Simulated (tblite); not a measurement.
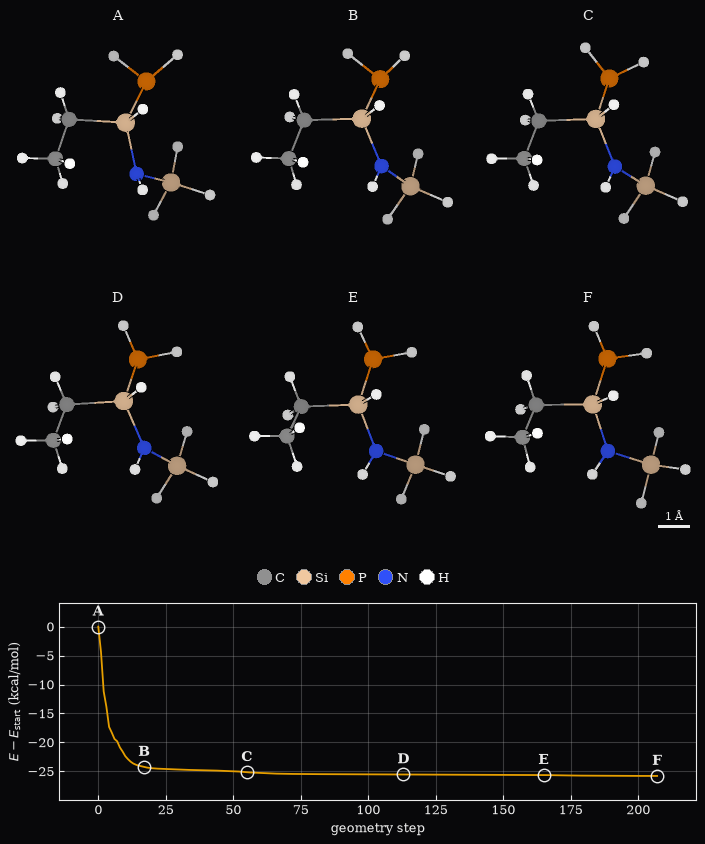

Frames of a relaxation of C$_{2}$H$_{12}$NPSi$_{2}$, marked on the history of the run. Style: ball-and-stick. Shown at a tilt.

Computed with GFN2-xTB geometry optimisation, gas phase (tblite). 

What happens along the run?

Answer. The energy falls by 25.8 kcal/mol in 207 geometry steps. The largest move after the best rigid fit is that of an H atom, 1.18 Å. Largest moves by element: H 1.18 Å, N 0.52 Å, P 0.38 Å, Si 0.34 Å, C 0.30 Å. Among the contacts that change: H–P 1.451 → 1.383 Å, P–Si 2.205 → 2.244 Å, N–Si 1.773 → 1.737 Å, C–H 1.115 → 1.087 Å. Bond angles that change, for instance: Si–P–H 111.2° → 94.3°, Si–N–Si 113.9° → 130.1°, Si–P–H 110.0° → 94.6°. The run took 1.7 s on 1 thread of Arm Neoverse V1, with other jobs on the host. From step 0 to 17: an H atom moves most (0.45 Å), energy −24.2 kcal/mol. From step 17 to 55: an H atom moves most (0.40 Å), energy −0.91 kcal/mol. From step 55 to 113: an H atom moves most (0.34 Å), energy −0.38 kcal/mol. From step 113 to 165: an H atom moves most (0.52 Å), energy −0.12 kcal/mol. From step 165 to 207: an H atom moves most (0.31 Å), energy −0.15 kcal/mol.

| step | E − E(0), kcal/mol |
| --- | --- |
| 0 | 0.00 |
| 1 | -4.38 |
| 2 | -11.20 |
| 3 | -13.84 |
| 4 | -17.33 |
| 5 | -18.31 |
| 6 | -19.41 |
| 7 | -19.81 |
| 8 | -20.87 |
| 9 | -21.57 |
| 10 | -22.38 |
| 20 | -24.47 |
| 31 | -24.72 |
| 41 | -24.83 |
| 51 | -25.00 |
| 62 | -25.33 |
| 72 | -25.45 |
| 83 | -25.49 |
| 93 | -25.50 |
| 103 | -25.51 |
| 114 | -25.53 |
| 124 | -25.54 |
| 134 | -25.58 |
| 145 | -25.61 |
| 155 | -25.62 |
| 166 | -25.65 |
| 176 | -25.73 |
| 186 | -25.75 |
| 197 | -25.79 |
| 207 | -25.80 |
